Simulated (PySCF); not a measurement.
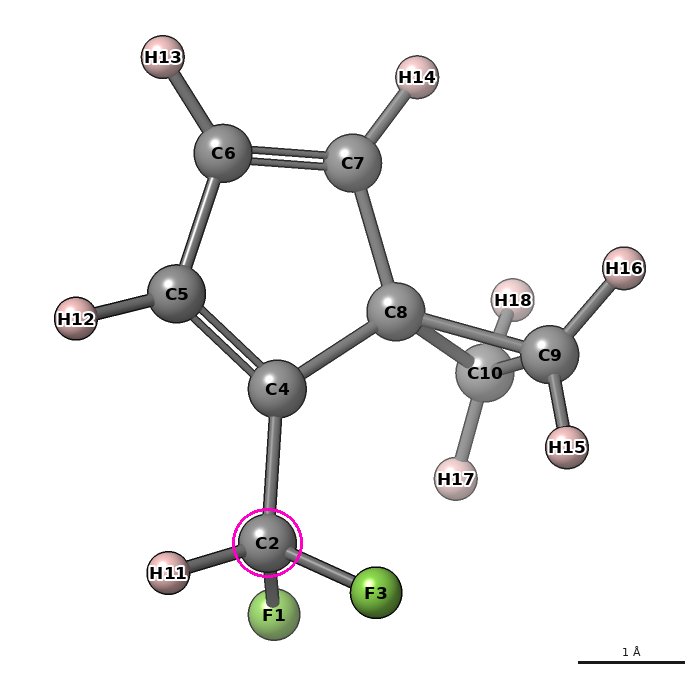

Orthographic view. Distant atoms are faded towards the background colour. The computed structure is the end point of a PBE0-D3(BJ)/def2-SVP optimisation. No frequency run is at hand to confirm it as a minimum.

Name the neighbours of the circled atom.

Answer. The circled atom is C2; it is bonded to F1, F3, C4, H11.

Which atom is farthest from the viewer?

Answer. H18, 2.2 Å behind the mean position.

What is the shortest path along bonds from the circled atom to C6?

Answer. C2–C4–C5–C6, 3 bonds; through space the two are 3.73 Å apart.

Of C8 and C10, which is nearer the viewer?

Answer. C8; the bond to C10 points away from the viewer, so it looks shorter than its 1.53 Å.

Run time: the PBE0-D3(BJ)/def2-SVP geometry optimisation behind this (18 atoms in its input) took 2.9 min (wall time) on one thread of Arm Neoverse N1, with a peak memory of 0.81 GiB. The host was shared with other jobs, which can slow a run.
